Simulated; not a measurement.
## AlCrO$_{3}$: geometry relaxation (part 1 of 4)

- system: AlCrO$_{3}$ (10 atoms in the cell)
- method: DFT PBE, scalar-relativistic, plane waves, PAW, spin-polarised

The structure was made by a generator, so it may or may not be a known phase. Figures and captions count atoms from 1; the log counts them from 0 in places.

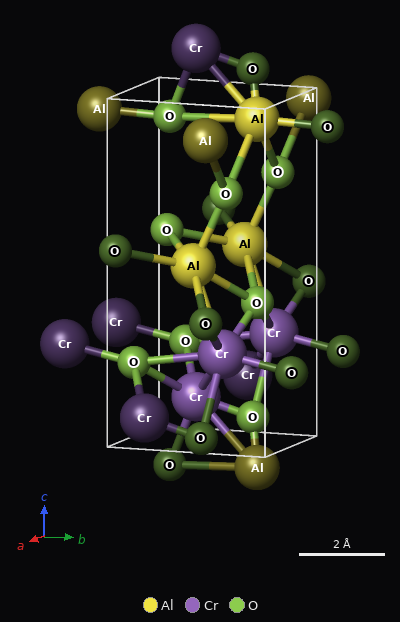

Fig. 1: The structure as given in the input (ball-and-stick view of the cell of the calculation, seen slightly off an axis; neighbours outside the cell are drawn fainter).

### Input file
```yaml
crystal:
  lattice:
    - [3.27826174, 0.0, 0.0]
    - [0.0, 3.99678795, 0.0]
    - [0.0, 0.0, 8.31605512]
  atoms:
    - { symbol: Al, position: [0.51450002, 0.79089999, 0.93480003] }
    - { symbol: Al, position: [0.0218, 0.55150002, 0.53799999] }
    - { symbol: Cr, position: [0.96929997, 0.7198, 0.28619999], spin: -3.0 }
    - { symbol: Cr, position: [0.52270001, 0.4066, 0.1274], spin: -3.0 }
    - { symbol: O, position: [0.53439999, 0.79930001, 0.40990001] }
    - { symbol: O, position: [0.39109999, 0.72439998, 0.07] }
    - { symbol: O, position: [0.51749998, 0.2209, 0.6013] }
    - { symbol: O, position: [0.0121, 0.75819999, 0.7507] }
    - { symbol: O, position: [0.4402, 0.2133, 0.92150003] }
    - { symbol: O, position: [0.0078, 0.1718, 0.2485] }
basis:
  ecutwfc: 420
kpoints:
  mp_grid: { grid: [6, 4, 2] }
hamiltonian:
  xc: pbe
scf:
  occupations: { method: gaussian, width: 0.1 }
  lower_state_search: "off"
output:
  forces: true
  stress: true
  eigenvalues: true
  populations: true
magnetization:
  spin_polarized: true
relax:
  adjacent_minimum: "off"
  f_tol: 0.04
  max_steps: 70
  cell: { stress_tol: 0.4 }
```

Run on 4 threads of Arm Neoverse V1, 24 GiB of memory available, shared host.

Launched with:
```bash
dft run input.yaml --threads 4 --pin off --max-ram 8192MiB --backend cpu --events-out ev --progress --plain --runs-dir out
```

### Log
```
Engine: dft, aarch64-unknown-linux-gnu
Pseudopotentials: kind: paw
Pseudopotential: Al, paw, valence charge 3, recommended cutoff 420 eV (normal), Al.paw
Pseudopotential: Cr, paw, valence charge 14, recommended cutoff 420 eV (normal), Cr.paw
Pseudopotential: O, paw, valence charge 6, recommended cutoff 420 eV (normal), O.paw
Functional definition: PBE
  parameter kappa = 0.804
  parameter beta = 0.06672455060314922
  exchange = pbe_x(kappa = kappa, mu = beta*pi^2/3)
  correlation = pbe_c(beta = beta)
Crystal: 10 atoms, lattice volume = 108.961 Å³
Basis set: ecut = 420 eV, 2149 PW (Γ), exchange–correlation on 48×54×120 points (8 copies of the dense FFT grid, shifted against one another)
Bands: 48, of which v1, the nominal top of the filled ones, is band 35 counted from 1 (34 counted from 0)
Symmetry: 1 space group operations
Space group: P1 (ITA 1), of the structure as read, at distance tolerance 4.8e-5 Å
Magnetic group: BNS 1.1 (UNI 1), of the structure as read, at distance tolerance 4.8e-5 Å
k-points: 28 of 48 (time reversal used)
Non-local potential: Al, projectors of the file, l = 0: 2, l = 1: 2, l = 2: 1
Non-local potential: Cr, projectors of the file, l = 0: 3, l = 1: 2, l = 2: 3, l = 3: 1
Non-local potential: O, projectors of the file, l = 0: 2, l = 1: 2, l = 2: 1
PAW form: soft (Blöchl's): semilocal exchange-correlation on the pseudo side does not see the compensation charge
PAW one-centre angular grid: Al, 110 points (default); XC on 64 Gauss nodes
PAW one-centre angular grid: Cr, 590 points (default); XC on 64 Gauss nodes
PAW one-centre angular grid: O, 110 points (default); XC on 64 Gauss nodes
Initial density: superposition of atomic densities (chi_scale 0.1, normalization cell, long waves of neutral atoms (reshape's long-wave potential 2.35 eV rms, cloud 2.05 Å wide))
Starting moments: Σ|m| = 6 μB on 2 of 10 sites
Initial wavefunctions: pseudopotential atomic-orbital guess
Functional: x = pbe(κ = 0.804, μ = 0.2195149727645171), c = pbe(β = 0.06672455060314922)
SCF iter   1: F=—  HF=-11226.296390 eV  |F-HF|=—  |Δ(HF+E_count)|=         —  Δρ=1.46e-1 (↑1.46e-1 ↓1.36e-1)  dr2=1.88e2  dr2_m=6.69e-1  M=-4.757 μB ∫|m|=4.940 μB  β_m=0.30  ethr=3.10e-3  ⟨swp⟩=6.4  Hψ=11267  notcnv=0  defer=17
preconditioner: auto → Kerker (q_TF=auto, 2.534 Å⁻¹)  [metal: Δε(μ)=0.004 eV  Ē_g=11.241 eV  σ=0.100 eV  W_gap=0.02  n_scr=30 (ndim 8)  ℏωp=26.1 eV  f_vac=0.008  D(μ)=6.88/eV (n_scr^D=70)]
spin=Collinear: Kerker preconditioning applied to the charge; magnetization (m = ρ↑ − ρ↓) channel mixes plain (no charge-response kernel on spin).
SCF iter   2: F=—  HF=-11225.622594 eV  |F-HF|=—  |Δ(HF+E_count)|=   6.74e-1  Δρ=1.25e-1 (↑7.73e-2 ↓1.25e-1)  dr2=4.82e1  dr2_m=1.88e0  M=-3.564 μB ∫|m|=3.703 μB  β_m=0.30  ethr=3.10e-3  ⟨swp⟩=3.1  Hψ=6248  notcnv=0  defer=244
Mixer restart at iter 2: flushing history
spin-set hold released at iteration 2 (the charge has settled, or the pull on large starting moments outlasts its swing): the magnetisation degrees of freedom join the quasi-Newton model from the next iteration; the mixer history was flushed
SCF iter   3: F=—  HF=-11219.391052 eV  |F-HF|=—  |Δ(HF+E_count)|=    6.23e0  Δρ=4.03e-2 (↑4.03e-2 ↓3.67e-2)  dr2=4.81e0  dr2_m=5.40e-1  M=-3.424 μB ∫|m|=4.006 μB  β_m=0.32  ethr=3.10e-3  ⟨swp⟩=3.0  Hψ=5857  notcnv=0  defer=276
SCF iter   4: F=—  HF=-11219.180249 eV  |F-HF|=—  |Δ(HF+E_count)|=   2.11e-1  Δρ=3.92e-2 (↑2.67e-2 ↓3.92e-2)  dr2=4.91e0  dr2_m=2.23e-1  M=-3.805 μB ∫|m|=4.277 μB  β_m=0.32  ethr=3.10e-3  ⟨swp⟩=2.2  Hψ=3913  notcnv=0  defer=272
SCF iter   5: F=—  HF=-11219.144107 eV  |F-HF|=—  |Δ(HF+E_count)|=   3.61e-2  Δρ=4.35e-2 (↑2.67e-2 ↓4.35e-2)  dr2=4.88e0  dr2_m=5.43e-1  M=-2.955 μB ∫|m|=3.763 μB  β_m=0.31  ethr=3.10e-3  ⟨swp⟩=2.4  Hψ=3090  notcnv=0  defer=272
SCF iter   6: F=—  HF=-11219.015108 eV  |F-HF|=—  |Δ(HF+E_count)|=   1.29e-1  Δρ=1.71e-2 (↑1.71e-2 ↓1.54e-2)  dr2=7.67e-1  dr2_m=1.41e-1  M=-2.997 μB ∫|m|=3.997 μB  β_m=0.33  ethr=3.10e-3  ⟨swp⟩=2.1  Hψ=3211  notcnv=0  defer=277
SCF iter   7: F=—  HF=-11219.024932 eV  |F-HF|=—  |Δ(HF+E_count)|=   9.82e-3  Δρ=1.27e-2 (↑9.89e-3 ↓1.27e-2)  dr2=2.28e-1  dr2_m=9.16e-2  M=-2.621 μB ∫|m|=4.021 μB  β_m=0.38  ethr=1.10e-3  ⟨swp⟩=2.3  Hψ=3493  notcnv=0  defer=259
SCF iter   8: F=—  HF=-11219.055802 eV  |F-HF|=—  |Δ(HF+E_count)|=   3.09e-2  Δρ=7.32e-3 (↑7.32e-3 ↓7.00e-3)  dr2=3.47e-2  dr2_m=4.21e-2  M=-2.416 μB ∫|m|=3.996 μB  β_m=0.61  ethr=3.26e-4  ⟨swp⟩=1.9  Hψ=3442  notcnv=0  defer=258
SCF iter   9: F=—  HF=-11219.099998 eV  |F-HF|=—  |Δ(HF+E_count)|=   4.42e-2  Δρ=8.54e-3 (↑2.98e-3 ↓8.54e-3)  dr2=2.01e-1  dr2_m=2.16e-2  M=-2.213 μB ∫|m|=4.152 μB  β_m=0.72  ethr=4.96e-5  ⟨swp⟩=2.0  Hψ=4132  notcnv=0  defer=254  recentre
SCF iter  10: F=—  HF=-11219.101598 eV  |F-HF|=—  |Δ(HF+E_count)|=   1.60e-3  Δρ=5.99e-3 (↑2.13e-3 ↓5.99e-3)  dr2=6.64e-2  dr2_m=8.33e-3  M=-2.224 μB ∫|m|=4.076 μB  β_m=0.71  ethr=4.96e-5  ⟨swp⟩=2.4  Hψ=3653  notcnv=0  defer=245
SCF iter  11: F=—  HF=-11219.101003 eV  |F-HF|=—  |Δ(HF+E_count)|=   5.95e-4  Δρ=3.60e-3 (↑1.12e-3 ↓3.60e-3)  dr2=2.93e-2  dr2_m=3.27e-3  M=-2.169 μB ∫|m|=4.092 μB  β_m=0.80  ethr=4.96e-5  ⟨swp⟩=2.3  Hψ=3646  notcnv=0  defer=241
SCF iter  12: F=—  HF=-11219.100934 eV  |F-HF|=—  |Δ(HF+E_count)|=   6.92e-5  Δρ=2.73e-3 (↑9.38e-4 ↓2.73e-3)  dr2=1.91e-2  dr2_m=1.33e-3  M=-2.168 μB ∫|m|=4.067 μB  β_m=0.80  ethr=4.19e-5  ⟨swp⟩=1.3  Hψ=2599  notcnv=0  defer=237
SCF iter  13: F=—  HF=-11219.102444 eV  |F-HF|=—  |Δ(HF+E_count)|=   1.51e-3  Δρ=2.75e-3 (↑2.31e-3 ↓2.75e-3)  dr2=3.24e-2  dr2_m=3.50e-4  M=-2.172 μB ∫|m|=4.054 μB  β_m=0.57  ethr=2.73e-5  ⟨swp⟩=2.2  Hψ=3682  notcnv=0  defer=239
SCF iter  14: F=—  HF=-11219.100472 eV  |F-HF|=—  |Δ(HF+E_count)|=   1.97e-3  Δρ=1.15e-3 (↑8.24e-4 ↓1.15e-3)  dr2=2.56e-3  dr2_m=3.51e-4  M=-2.172 μB ∫|m|=4.052 μB  β_m=0.67  ethr=2.73e-5  ⟨swp⟩=1.2  Hψ=2503  notcnv=0  defer=237
SCF iter  15: F=—  HF=-11219.100351 eV  |F-HF|=—  |Δ(HF+E_count)|=   1.22e-4  Δρ=7.47e-4 (↑6.35e-4 ↓7.47e-4)  dr2=2.34e-3  dr2_m=1.70e-4  M=-2.169 μB ∫|m|=4.037 μB  β_m=0.72  ethr=3.66e-6  ⟨swp⟩=2.1  Hψ=3272  notcnv=0  defer=240
SCF iter  16: F=—  HF=-11219.100469 eV  |F-HF|=—  |Δ(HF+E_count)|=   1.18e-4  Δρ=7.48e-4 (↑3.47e-4 ↓7.48e-4)  dr2=9.56e-4  dr2_m=1.52e-4  M=-2.160 μB ∫|m|=4.050 μB  β_m=0.67  ethr=3.35e-6  ⟨swp⟩=1.2  Hψ=2522  notcnv=0  defer=240
SCF iter  17: F=—  HF=-11219.100475 eV  |F-HF|=—  |Δ(HF+E_count)|=   5.89e-6  Δρ=3.77e-4 (↑2.50e-4 ↓3.77e-4)  dr2=3.31e-4  dr2_m=1.99e-5  M=-2.158 μB ∫|m|=4.043 μB  β_m=0.56  ethr=1.37e-6  ⟨swp⟩=2.0  Hψ=3634  notcnv=0  defer=240
SCF iter  18: F=—  HF=-11219.100445 eV  |F-HF|=—  |Δ(HF+E_count)|=   2.92e-5  Δρ=2.56e-4 (↑9.49e-5 ↓2.56e-4)  dr2=9.11e-5  dr2_m=1.87e-5  M=-2.158 μB ∫|m|=4.039 μB  β_m=0.57  ethr=4.72e-7  ⟨swp⟩=2.6  Hψ=4003  notcnv=0  defer=240
SCF iter  19: F=—  HF=-11219.100666 eV  |F-HF|=—  |Δ(HF+E_count)|=   2.21e-4  Δρ=1.37e-4 (↑6.23e-5 ↓1.37e-4)  dr2=3.18e-5  dr2_m=5.81e-6  M=-2.154 μB ∫|m|=4.037 μB  β_m=0.79  ethr=1.30e-7  ⟨swp⟩=2.4  Hψ=3710  notcnv=0  defer=240
SCF iter  20: F=—  HF=-11219.100673 eV  |F-HF|=—  |Δ(HF+E_count)|=   6.64e-6  Δρ=1.27e-4 (↑5.53e-5 ↓1.27e-4)  dr2=3.40e-5  dr2_m=3.49e-6  M=-2.154 μB ∫|m|=4.036 μB  β_m=0.72  ethr=4.54e-8  ⟨swp⟩=2.0  Hψ=3672  notcnv=0  defer=240
SCF iter  21: F=—  HF=-11219.100674 eV  |F-HF|=—  |Δ(HF+E_count)|=   7.03e-7  Δρ=1.05e-4 (↑3.58e-5 ↓1.05e-4)  dr2=2.31e-5  dr2_m=2.00e-6  M=-2.151 μB ∫|m|=4.037 μB  β_m=0.56  ethr=4.54e-8  ⟨swp⟩=2.0  Hψ=2997  notcnv=0  defer=240
SCF iter  22: F=—  HF=-11219.100673 eV  |F-HF|=—  |Δ(HF+E_count)|=   7.54e-7  Δρ=7.14e-5 (↑2.53e-5 ↓7.14e-5)  dr2=1.28e-5  dr2_m=7.41e-7  M=-2.152 μB ∫|m|=4.036 μB  β_m=0.45  ethr=3.30e-8  ⟨swp⟩=1.7  Hψ=2815  notcnv=0  defer=240
SCF iter  23: F=—  HF=-11219.100673 eV  |F-HF|=—  |Δ(HF+E_count)|=   4.51e-7  Δρ=1.46e-5 (↑1.46e-5 ↓1.15e-5)  dr2=4.17e-7  dr2_m=6.91e-8  M=-2.151 μB ∫|m|=4.036 μB  β_m=0.46  ethr=1.82e-8  ⟨swp⟩=1.2  Hψ=2469  notcnv=0  defer=240
SCF iter  24: F=—  HF=-11219.100673 eV  |F-HF|=—  |Δ(HF+E_count)|=   3.16e-8  Δρ=8.61e-6 (↑8.61e-6 ↓8.59e-6)  dr2=2.10e-7  dr2_m=4.11e-8  M=-2.151 μB ∫|m|=4.036 μB  β_m=0.73  ethr=5.96e-10  ⟨swp⟩=2.4  Hψ=3490  notcnv=0  defer=240
SCF iter  25: F=—  HF=-11219.100673 eV  |F-HF|=—  |Δ(HF+E_count)|=   6.80e-8  Δρ=1.15e-5 (↑5.95e-6 ↓1.15e-5)  dr2=3.75e-7  dr2_m=1.95e-8  M=-2.151 μB ∫|m|=4.036 μB  β_m=0.62  ethr=3.00e-10  ⟨swp⟩=2.2  Hψ=3601  notcnv=0  defer=240
SCF iter  26: F=-11219.100673 eV  HF=-11219.100673 eV  |F-HF|=1.39e-8  |Δ(HF+E_count)|=   9.54e-9  Δρ=4.02e-6 (↑1.20e-6 ↓4.02e-6)  dr2=2.11e-8  dr2_m=5.24e-9  M=-2.151 μB ∫|m|=4.035 μB  ethr=1.43e-10  ⟨swp⟩=10.2  Hψ=11631  notcnv=0
SCF 1 converged in 26 iterations: F = -11219.100673 eV  dr2 = 2.11e-8
  greatest PAW one-centre occupation: 1.007 electrons in one spin orbital (limit 2), on the Al atom at site 0 (counted from 0), in its partial waves of l = 2
relax step   1: F+E_penalty+E_count = -11219.10067271 eV  Δ(F+E_penalty+E_count) = +0.000e0 eV  max|allowed force component| = 5.632e1 eV/Å  Δτ_max = 0.0000 Å  P = +44.595 GPa  Ω = 108.961 Å³  (26 SCF iters, dr2 threshold 1.00e-7 eV, accepted)
Crystal: 10 atoms, lattice volume = 109.252 Å³
Basis set: ecut = 420 eV, 2159 PW (Γ), exchange–correlation on 48×54×120 points (8 copies of the dense FFT grid, shifted against one another)
Initial density: handed on by an earlier stage of this run
Starting moments: Σ|m| = 6 μB on 2 of 10 sites; this step starts from the density that it was given
Initial wavefunctions: those handed on with the density
```

Timing: the PBE cell relaxation behind this (10 atoms in its input) took 5.9 min on 4 threads of Arm Neoverse V1. The machine was shared with other jobs. The program was a development build.
